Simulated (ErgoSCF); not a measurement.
**SiH3F (SMILES [H][Si]([H])([H])F) at 6 levels**

Wanted: a comparison of 6 runs (HF/3-21G, HF/def2-SVP, HF/6-311+G**, HF/def2-SVPD, B3LYP/6-31G*, PBE0/def2-SVP) of SiH3F. 

Program for the calculation: ErgoSCF 3.8.

3 further runs of the same task are left out: 3 set aside as unsound or not needed.

## (1) Starting point

The species is SiH3F (5 atoms), meant as a singlet with charge 0. As SMILES, `[H][Si]([H])([H])F`. The shape is that of a GFN2-xTB optimisation.

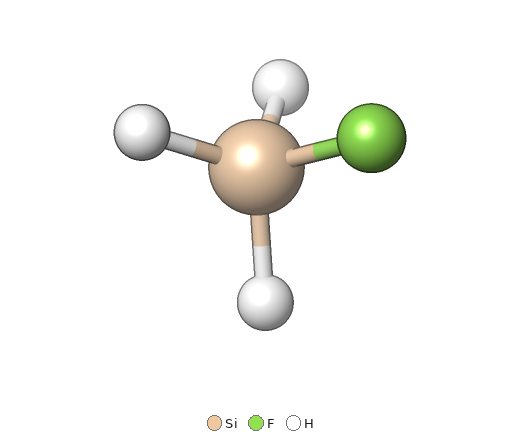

The structure, seen from a chosen angle (silicon light orange, fluorine green, hydrogen white).

## (2) A single-point energy at HF/3-21G (run 1)

File ergo.in:

```
set_nthreads(1)
basis = "3-21G"
charge = 0
scf.output_mulliken_pop = 1
tmpdir = "."
scf.max_number_of_iterations = 120
scf.use_diagonalization = 1
molecule_inline
Si    -0.00132281     0.00228657    -0.17685947
F      0.02052243    -0.03616936     2.85722811
H      2.64612680     0.02084368    -0.91126373
H     -1.34034495     2.30342497    -0.85676403
H     -1.32498147    -2.29038586    -0.91234088
EOF
run "HF"
```

The basis set 3-21G is read from a file made from the Basis Set Exchange's data (not shown).

On the command line:

```sh
$ ergo ergo.in
```

The log of the run:

```text
[...]
INSC SCF_general constructor, number of basis functions: 28
[...]
INSC Energy   1 =       -253.88540231380
[...]
INDE E_LUMO =          0.14025361758
[...]
INSC Energy  12 =       -388.06974856820  ( diff     -0.000000000001592 )
[...]
RESC CONVERGED after  12 iterations.
RESC FINAL ENERGY:       -388.06974856820
[...]
INSC SCF: dipole_moment_x [atomic units] =      -0.00658939
INSC SCF: dipole_moment_y [atomic units] =       0.01151054
INSC SCF: dipole_moment_z [atomic units] =      -0.89717223
[...]
```

Wall time 0.79 s (1 thread of Arm Neoverse V2, shared host); peak memory 0.26 GiB.

## (3) A single-point energy at HF/def2-SVP (run 2)

File ergo.in:

```
# FH3Si
set_nthreads(1)
molecule_inline Angstrom
Si -0.000700 0.001210 -0.093590
F  0.010860 -0.019140 1.511980
H  1.400270 0.011030 -0.482220
H  -0.709280 1.218920 -0.453380
H  -0.701150 -1.212020 -0.482790
EOF
scf.output_mulliken_pop = 1
tmpdir = "."
scf.max_number_of_iterations = 120
scf.use_diagonalization = 1
basis = "def2-SVP"
run "HF"
```

The basis set def2-SVP is read from a file made from the Basis Set Exchange's data (not shown).

On the command line:

```sh
$ ergo ergo.in
```

The log of the run:

```text
[...]
INSC SCF_general constructor, number of basis functions: 47
[...]
INSC Energy   1 =       -171.26023502960
[...]
INDE E_LUMO =          0.13428820551
[...]
INSC Energy  16 =       -389.98973900961  ( diff     -0.000000000016030 )
[...]
RESC CONVERGED after  16 iterations.
RESC FINAL ENERGY:       -389.98973900961
[...]
INSC SCF: dipole_moment_x [atomic units] =      -0.00570196
INSC SCF: dipole_moment_y [atomic units] =       0.00994879
INSC SCF: dipole_moment_z [atomic units] =      -0.77277831
[...]
```

Wall time 4.2 s (1 thread of Arm Neoverse V2, shared host); peak memory 0.26 GiB.

Runs 3 to 4 aren't shown in full; the table further down has their settings and results.

## (4) A single-point energy at B3LYP/6-31G(d) (spherical functions) (run 5)

File ergo.in:

```
# FH3Si
set_nthreads(1)
molecule_inline
Si -0.00132281 0.00228657 -0.17685947
F  0.02052243 -0.03616936 2.85722811
H  2.64612680 0.02084368 -0.91126373
H  -1.34034495 2.30342497 -0.85676403
H  -1.32498147 -2.29038586 -0.91234088
EOF
scf.use_diagonalization = 1
scf.output_mulliken_pop = 1
XC.sparse_mode = 0
XC.angint = 41
scf.max_number_of_iterations = 120
basis = "6-31G*"
XC.radint = 1e-11
tmpdir = "."
run "B3LYP-G"
```

The basis set 6-31G* is read from a file made from the Basis Set Exchange's data (not shown).

On the command line:

```sh
$ ergo < ergo.in
```

The log of the run:

```text
[...]
INDF Weighted mixed functional:
[...]
INSC Energy   1 =       -209.31166332188
[...]
INDE E_LUMO =         -0.00000641021
[...]
INSC Energy  15 =       -391.17423894850  ( diff     -0.000000000004889 )
[...]
RESC CONVERGED after  15 iterations.
RESC FINAL ENERGY:       -391.17423894850
[...]
INSC SCF: dipole_moment_x [atomic units] =      -0.00471615
INSC SCF: dipole_moment_y [atomic units] =       0.00824115
INSC SCF: dipole_moment_z [atomic units] =      -0.64199697
[...]
```

It took 5.1 s on 1 thread of Arm Neoverse V2, shared host; peak memory 0.26 GiB.

## (5) A single-point energy at PBE0/def2-SVP (run 6)

File geom.xyz:

```xyz
5

Si    -0.000700     0.001210    -0.093590
F      0.010860    -0.019140     1.511980
H      1.400270     0.011030    -0.482220
H     -0.709280     1.218920    -0.453380
H     -0.701150    -1.212020    -0.482790
```

File run.inp:

```
set_nthreads(1)
basis = "def2-SVP"
XC.radint = 1e-11
scf.max_number_of_iterations = 120
tmpdir = "."
scf.use_diagonalization = 1
XC.sparse_mode = 0
scf.output_mulliken_pop = 1
XC.angint = 41
molecule "geom.xyz"
run "PBE0"
```

The basis set def2-SVP is read from a file made from the Basis Set Exchange's data (not shown).

On the command line:

```sh
$ ergo < run.inp
```

The log of the run:

```text
[...]
INDF Weighted mixed functional:
[...]
INSC Energy   1 =       -177.14884039156
[...]
INDE E_LUMO =          0.00942931018
[...]
INSC Energy  16 =       -390.77889684896  ( diff     -0.000000000000114 )
[...]
RESC CONVERGED after  16 iterations.
RESC FINAL ENERGY:       -390.77889684896
[...]
INSC SCF: dipole_moment_x [atomic units] =      -0.00479101
INSC SCF: dipole_moment_y [atomic units] =       0.00836253
INSC SCF: dipole_moment_z [atomic units] =      -0.64992167
[...]
```

It took 6.3 s on 1 thread of Arm Neoverse V2, shared host; peak memory 0.26 GiB.

## (6) Overview of the runs

```
run                               level  integration grid  radint  energy (Eh)  dipole moment (D)  wall time
  1                            HF/3-21G                 –       –  -388.069749               2.28     0.79 s
  2                         HF/def2-SVP                 –       –  -389.989739               1.96      4.2 s
  3                        HF/6-311+G**                 –       –  -390.201932               2.15      9.3 s
  4                        HF/def2-SVPD                 –       –  -390.000421               1.85       14 s
  5  B3LYP/6-31G* (spherical functions)             Turbo   1e-11  -391.174239               1.63      5.1 s
  6                       PBE0/def2-SVP             Turbo   1e-11  -390.778897               1.65      6.3 s
```

## (7) Results

```
            quantity          value
 run 6: total energy  -390.77890 Eh
run 6: dipole moment         1.65 D
```

What this shows: The dipole moment (its size) runs from 1.63 D (B3LYP/6-31G*) to 2.28 D (HF/3-21G). The two ends differ in method and basis. Totals of different functionals can't be ranked against each other. All runs together took 40 s, the longest 14 s.
